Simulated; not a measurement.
# A GaN/AlN heterostructure: alignment and tunnelling, part 3 of 5

Aim: the band alignment of GaN/AlN and what a thin layer of the second crystal passes. The lead is GaN wurtzite(0001) and the layer set into it AlN wurtzite(0001), on a common net of side 3.22 Å (+0.0 % and +2.9 % against typed lattice constants near PBE's). Layer spacings come from each crystal relaxed along the normal on that net, and the joins take bond lengths estimated from both crystals. The first steps treat the bulk crystals alone.

PBE DFT, plane waves, PAW files (the session's first sound run).

So far. Step 3 (Band edges, strain 0, crystal GaN wurtzite(0001)): The searched edges give 1.71 eV, as on the mesh. Step 5 (Band edges, strain 0.0288, crystal AlN wurtzite(0001)): The searched edges give 3.47 eV, as on the mesh.

### 7. Transmission through the layer, 24 atoms

Level of this step: PBE DFT, plane waves, PAW files; ballistic transmission by layer matching, the first crystal as both leads.

System of this step: GaN (16) / AlN (8). The cell holds 24 atoms: 12 N, 8 Ga and 4 Al. Its edges and angles: a = 3.220 Å, b = 3.220 Å, c = 30.830 Å, α = 90.0°, β = 90.0°, γ = 120.0°. Regions: 0: GaN, 16 atoms (8 N and 8 Ga); 1: AlN, 8 atoms (4 N and 4 Al). The structure's axis is c.

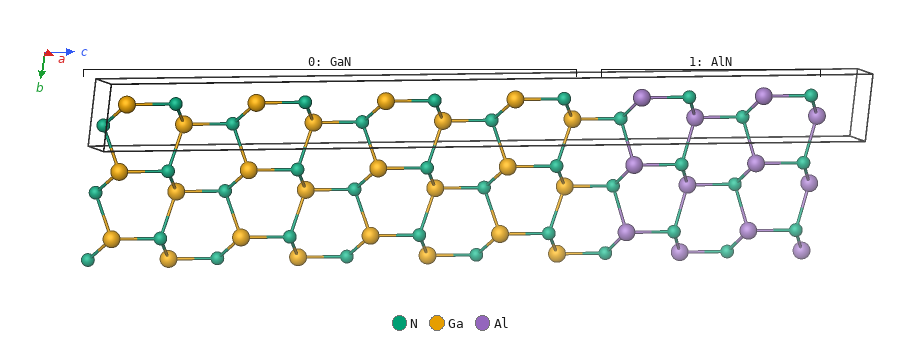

The cell of this step (nitrogen teal, gallium orange, aluminium purple). 1×3×1 cells are drawn.

A thicker layer on the same net, with the same lead.

Contents of input.yaml:

```yaml
crystal:
  lattice:
    - [3.22, 0.0, 0.0]
    - [-1.61, 2.7886018002, 0.0]
    - [0.0, 0.0, 30.829551347]
  atoms:
    - { symbol: "N", position: [0.3333333333, 0.6666666667, 0.0] }
    - { symbol: Ga, position: [0.6666666667, 0.3333333333, 0.0209250375] }
    - { symbol: "N", position: [0.6666666667, 0.3333333333, 0.085005877] }
    - { symbol: Ga, position: [0.3333333333, 0.6666666667, 0.1059309145] }
    - { symbol: "N", position: [0.3333333333, 0.6666666667, 0.170011754] }
    - { symbol: Ga, position: [0.6666666667, 0.3333333333, 0.1909367915] }
    - { symbol: "N", position: [0.6666666667, 0.3333333333, 0.255017631] }
    - { symbol: Ga, position: [0.3333333333, 0.6666666667, 0.2759426685] }
    - { symbol: "N", position: [0.3333333333, 0.6666666667, 0.340023508] }
    - { symbol: Ga, position: [0.6666666667, 0.3333333333, 0.3609485455] }
    - { symbol: "N", position: [0.6666666667, 0.3333333333, 0.4250293849] }
    - { symbol: Ga, position: [0.3333333333, 0.6666666667, 0.4459544225] }
    - { symbol: "N", position: [0.3333333333, 0.6666666667, 0.5100352619] }
    - { symbol: Ga, position: [0.6666666667, 0.3333333333, 0.5309602995] }
    - { symbol: "N", position: [0.6666666667, 0.3333333333, 0.5950411389] }
    - { symbol: Ga, position: [0.3333333333, 0.6666666667, 0.6159661764] }
    - { symbol: "N", position: [0.3333333333, 0.6666666667, 0.6793218636] }
    - { symbol: Al, position: [0.6666666667, 0.3333333333, 0.6970039389] }
    - { symbol: "N", position: [0.6666666667, 0.3333333333, 0.7593101096] }
    - { symbol: Al, position: [0.3333333333, 0.6666666667, 0.7769921849] }
    - { symbol: "N", position: [0.3333333333, 0.6666666667, 0.8392983556] }
    - { symbol: Al, position: [0.6666666667, 0.3333333333, 0.856980431] }
    - { symbol: "N", position: [0.6666666667, 0.3333333333, 0.9192866017] }
    - { symbol: Al, position: [0.3333333333, 0.6666666667, 0.936968677] }
kpoints:
  mp_grid: { grid: [12, 12, 1] }
scf:
  occupations: { method: fixed }
  max_iter: 120
hamiltonian:
  xc: pbe
output:
  eigenvalues: true
  transmission:
    leads: [[6, 10]]
    kpoints: [[0.0, 0.0]]
    e_range: [-1.5, 3.7]
    de: 0.07
  write_potential: true
  write_density: true
  volumetric_format: npy
  elf: true
```

Run with:

```sh
$ dft run input.yaml --threads 4 --pin off --max-ram 16384MiB --backend cpu --events-out ev --progress --plain --runs-dir out
```

Numbers of over 12 decimals in the logs are rounded to 6 here.

What it wrote:

```text
[...]
Crystal: 24 atoms, lattice volume = 276.828 Å³
Basis set: ecut = 420 eV, 5515 PW (Γ)
Bands: 112, of which v1, the nominal top of the filled ones, is band 88 counted from 1 (87 counted from 0)
Symmetry: 6 space group operations
[...]
k-points: 19 of 144 (time reversal used)
[...]
SCF iter   1: F=—  HF=-37040.119565 eV  |F-HF|=—  |Δ(HF+E_count)|=         —  Δρ=1.24e-3  dr2=4.58e-2  ethr=1.77e-3  ⟨swp⟩=4.9  Hψ=6768  notcnv=0  defer=407
[...]
SCF iter   8: F=-37040.112321 eV  HF=-37040.112321 eV  |F-HF|=4.31e-9  |Δ(HF+E_count)|=   5.55e-8  Δρ=2.98e-6  dr2=2.86e-8  ethr=5.68e-11  ⟨swp⟩=13.3  Hψ=9896  notcnv=0
SCF 1 converged in 8 iterations: F = -37040.112321 eV  dr2 = 2.86e-8
[...]
transmission: 7 of 41 steps passed
transmission: 11 of 41 steps passed
[...]
transmission: 41 of 41 steps passed
SCF converged after 8 iterations
Free energy (F): -37040.112321 eV
[...]
Internal energy: -37040.112321 eV  (E = F + TS)
E sigma→0 (E₀):  -37040.112321 eV
Fermi energy:    9.013800 eV
[...]
--- Band table (eV; the first three rows and the last of 19) ---
  k-point 0: bands = [... 84 lower, 8.7004, 8.7004, 9.0138, 9.0138, 10.3882, 11.1494, 11.5847, 12.1922, ... 20 higher]
  k-point 1: bands = [... 84 lower, 8.6169, 8.6422, 8.6794, 8.9424, 10.8746, 11.5313, 11.9619, 12.5470, ... 20 higher]
  k-point 2: bands = [... 84 lower, 8.2314, 8.3963, 8.5382, 8.7455, 11.6905, 12.2267, 12.6463, 13.1019, ... 20 higher]
  k-point 18: bands = [... 84 lower, 6.9875, 7.0120, 7.5595, 7.5717, 13.2990, 13.8576, 14.1430, 14.4928, ... 20 higher]
--- Transmission ---
  basis      : 85 plane waves across, 41 finite elements along
  points     : 1, as listed
[...]
channels       : 0.000000e0 a spin
[...]
slowest decay  : 0.1217 /Å at (0.0000, 0.0000)
  junction   : crystal 0 to crystal 0, 11.79 to 37.38 Å
    transmission   : 0.000000e0 a spin
[...]
```

Run time: 24 s. Hardware: 4 threads of Arm Neoverse V1, shared host; peak memory 1.1 GiB.

The run converged, but its result is set aside: the leads' potential steps by 372 meV from one period to the next, far too much for a lead.

### 8. T(E) of the stack, 28 atoms

System of this step: GaN (16) / AlN (12). The cell holds 28 atoms: 14 N, 8 Ga and 6 Al. Cell: a = 3.220 Å, b = 3.220 Å, c = 35.762 Å, α = 90.0°, β = 90.0°, γ = 120.0°. Regions: 0: GaN, 16 atoms (8 N and 8 Ga); 1: AlN, 12 atoms (6 N and 6 Al). The structure's axis is c.

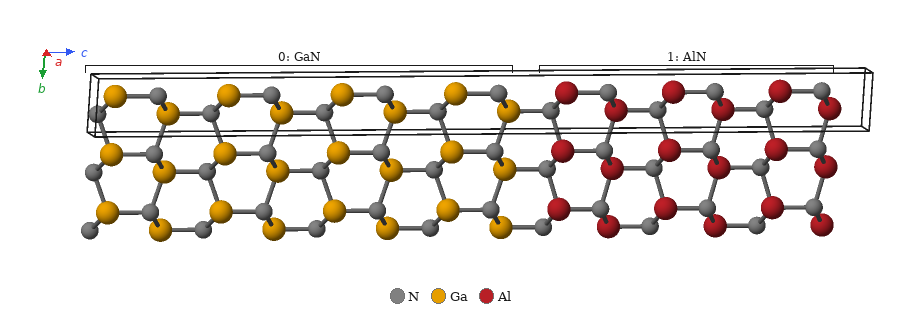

The cell of this step (nitrogen grey, gallium orange, aluminium red). 1×3×1 cells are drawn.

A thicker layer on the same net, with the same lead.

Contents of input.yaml:

```yaml
crystal:
  lattice:
    - [3.22, 0.0, 0.0]
    - [-1.61, 2.7886018002, 0.0]
    - [0.0, 0.0, 35.7615548229]
  atoms:
    - { symbol: "N", position: [0.3333333333, 0.6666666667, 0.0] }
    - { symbol: Ga, position: [0.6666666667, 0.3333333333, 0.018039191] }
    - { symbol: "N", position: [0.6666666667, 0.3333333333, 0.0732824135] }
    - { symbol: Ga, position: [0.3333333333, 0.6666666667, 0.0913216046] }
    - { symbol: "N", position: [0.3333333333, 0.6666666667, 0.1465648271] }
    - { symbol: Ga, position: [0.6666666667, 0.3333333333, 0.1646040181] }
    - { symbol: "N", position: [0.6666666667, 0.3333333333, 0.2198472406] }
    - { symbol: Ga, position: [0.3333333333, 0.6666666667, 0.2378864317] }
    - { symbol: "N", position: [0.3333333333, 0.6666666667, 0.2931296542] }
    - { symbol: Ga, position: [0.6666666667, 0.3333333333, 0.3111688452] }
    - { symbol: "N", position: [0.6666666667, 0.3333333333, 0.3664120677] }
    - { symbol: Ga, position: [0.3333333333, 0.6666666667, 0.3844512587] }
    - { symbol: "N", position: [0.3333333333, 0.6666666667, 0.4396944812] }
    - { symbol: Ga, position: [0.6666666667, 0.3333333333, 0.4577336723] }
    - { symbol: "N", position: [0.6666666667, 0.3333333333, 0.5129768948] }
    - { symbol: Ga, position: [0.3333333333, 0.6666666667, 0.5310160858] }
    - { symbol: "N", position: [0.3333333333, 0.6666666667, 0.5856341643] }
    - { symbol: Al, position: [0.6666666667, 0.3333333333, 0.6008776416] }
    - { symbol: "N", position: [0.6666666667, 0.3333333333, 0.6545909463] }
    - { symbol: Al, position: [0.3333333333, 0.6666666667, 0.6698344236] }
    - { symbol: "N", position: [0.3333333333, 0.6666666667, 0.7235477282] }
    - { symbol: Al, position: [0.6666666667, 0.3333333333, 0.7387912055] }
    - { symbol: "N", position: [0.6666666667, 0.3333333333, 0.7925045102] }
    - { symbol: Al, position: [0.3333333333, 0.6666666667, 0.8077479875] }
    - { symbol: "N", position: [0.3333333333, 0.6666666667, 0.8614612921] }
    - { symbol: Al, position: [0.6666666667, 0.3333333333, 0.8767047694] }
    - { symbol: "N", position: [0.6666666667, 0.3333333333, 0.9304180741] }
    - { symbol: Al, position: [0.3333333333, 0.6666666667, 0.9456615514] }
kpoints:
  mp_grid: { grid: [12, 12, 1] }
scf:
  occupations: { method: fixed }
  max_iter: 120
hamiltonian:
  xc: pbe
output:
  eigenvalues: true
  dos: { projected: true, e_range: [-5, 7], de: 0.05 }
  transmission:
    leads: [[6, 10]]
    kpoints: [[0.0, 0.0]]
    e_range: [-1.5, 3.7]
    de: 0.07
  write_potential: true
  write_density: true
  volumetric_format: npy
checkpoint:
  write: b12.run
  compress: false
  write_wavefunctions: false
```

What it wrote:

```text
[...]
Crystal: 28 atoms, lattice volume = 321.114 Å³
Basis set: ecut = 420 eV, 6371 PW (Γ)
Bands: 124, of which v1, the nominal top of the filled ones, is band 96 counted from 1 (95 counted from 0)
Symmetry: 6 space group operations
[...]
k-points: 19 of 144 (time reversal used)
[...]
SCF iter   1: F=—  HF=-38888.528684 eV  |F-HF|=—  |Δ(HF+E_count)|=         —  Δρ=1.24e-3  dr2=7.11e-2  ethr=1.77e-3  ⟨swp⟩=4.8  Hψ=7860  notcnv=0  defer=484
[...]
SCF iter   8: F=-38888.516684 eV  HF=-38888.516684 eV  |F-HF|=5.56e-9  |Δ(HF+E_count)|=   9.37e-8  Δρ=2.93e-6  dr2=3.36e-8  ethr=5.21e-11  ⟨swp⟩=13.7  Hψ=11799  notcnv=0
SCF 1 converged in 8 iterations: F = -38888.516684 eV  dr2 = 3.36e-8
[...]
transmission: 7 of 51 steps passed
transmission: 15 of 51 steps passed
[...]
transmission: 51 of 51 steps passed
SCF converged after 8 iterations
Free energy (F): -38888.516684 eV
[...]
Internal energy: -38888.516684 eV  (E = F + TS)
E sigma→0 (E₀):  -38888.516684 eV
Fermi energy:    8.992163 eV
[...]
--- Band table (eV; the first three rows and the last of 19) ---
  k-point 0: bands = [... 92 lower, 8.6321, 8.6321, 8.9922, 8.9922, 10.1064, 10.8924, 11.3844, 11.8222, ... 24 higher]
  k-point 1: bands = [... 92 lower, 8.5450, 8.5917, 8.6595, 8.9192, 10.5698, 11.2806, 11.7616, 12.1653, ... 24 higher]
  k-point 2: bands = [... 92 lower, 8.2002, 8.3182, 8.5024, 8.7195, 11.3670, 11.9779, 12.4322, 12.7754, ... 24 higher]
  k-point 18: bands = [... 92 lower, 6.9878, 7.0056, 7.5727, 7.5855, 12.8633, 13.4720, 13.8188, 14.1487, ... 24 higher]
--- Transmission ---
  basis      : 85 plane waves across, 51 finite elements along
  points     : 1, as listed
[...]
channels       : 0.000000e0 a spin
[...]
slowest decay  : 0.1211 /Å at (0.0000, 0.0000)
  junction   : crystal 0 to crystal 0, 11.79 to 42.31 Å
    transmission   : 0.000000e0 a spin
[...]
```

The job ended after 34 s (4 threads; peak memory 1.4 GiB).

The run converged, but its result is set aside: the leads' potential steps by 477 meV from one period to the next, far too much for a lead.

### 9. Band offsets

This step: Band offsets by the line-up of averaged potentials, PBE DFT, plane waves, PAW files.

The middles of both crystals in the thickest stack are taken as bulk-like. The averaged potential there ties each bulk run's band edges to one scale.

Contents of align.yaml:

```yaml
offset:
  left: { bulk: { run: GaN.run }, window: [5.671, 12.652], period: 5.2414 }
  right: { bulk: { run: AlN.run }, window: [24.65, 29.589], period: 4.932 }
  interface: { run: b12.run, axis: 3 }
```

Run with:

```sh
$ dft align-bands align.yaml -- --threads 4 --pin off
```

What it wrote:

```text
valence offset -0.641 eV, conduction offset +1.120 eV (right less left)
  left: levels by pbe on the potential of pbe; from 5.67 to 12.65 Å its average varies by 0.6307 eV and climbs by -0.6307; the bulk's density to 0.00 %
  right: levels by pbe on the potential of pbe; from 24.65 to 29.59 Å its average varies by 0.6752 eV and climbs by +0.6752; the bulk's density to 0.00 %
  line-up -0.1392 eV
  of the cell's run: the potential's macroscopic average varies by 0.6307 eV from 5.671 to 12.652 Å, more than 0.03 eV: the crystal is too thin there to have an interior, or the window reaches out of it, or the period is not the layers'; the potential's macroscopic average varies by 0.6752 eV from 24.650 to 29.589 Å, more than 0.03 eV: the crystal is too thin there to have an interior, or the window reaches out of it, or the period is not the layers'
```

Run time: 4 s. Hardware: 4 threads.

Numbers from this step:

| Quantity | Value |
| --- | --- |
| valence-band offset | -0.6407 eV |
| conduction-band offset | 1.120 eV |
| line-up of the mean potentials | -0.1392 eV |
| climb of the potential across the left window | -0.6307 eV |
| climb of the potential across the right window | 0.6752 eV |

The valence offset is -0.64 eV. The program warns that the averaged potential varies by up to 0.68 eV inside a window, over its limit of 0.03 eV, so these middles are not quite bulk-like. The climbs have opposite signs, a built-in field, so the offset depends on where the windows lie. By hand: the valence edge lies +4.116 eV from the mean potential in the first crystal and +3.615 eV in the second, and the means differ by -0.139 eV across the join, so the offset is (+3.615) − (+4.116) + (-0.139) = -0.641 eV.

### 10. The alignment as a diagram

This step: Band alignment, PBE DFT, plane waves, PAW files.

No new run: the edges on one scale.

The band alignment (eV, zero at the valence edge of the left side):

```
           conduction bottom  valence top
GaN (PBE)               1.71         0.00
AlN (PBE)               2.83        -0.64
```

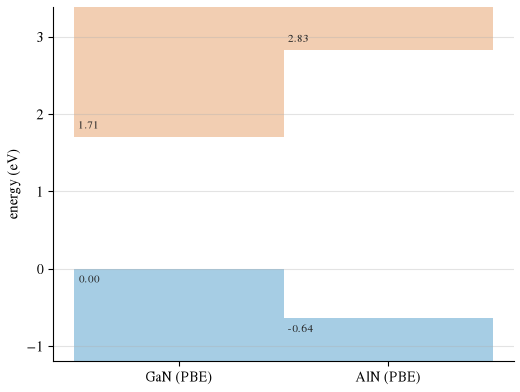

Band alignment. Shaded: valence and conduction bands.

(Part 3 of 5 ends here.)

[Logs are printed without paths, hosts, clocks, repeated set-up lines and the standing remarks that a program may print on its own settings, such as how far it seeks lower states.]

[Hosts, paths, dates, database ids (printed as entryN), source tags and the programs' standing remarks are cut or masked in the printed files.]
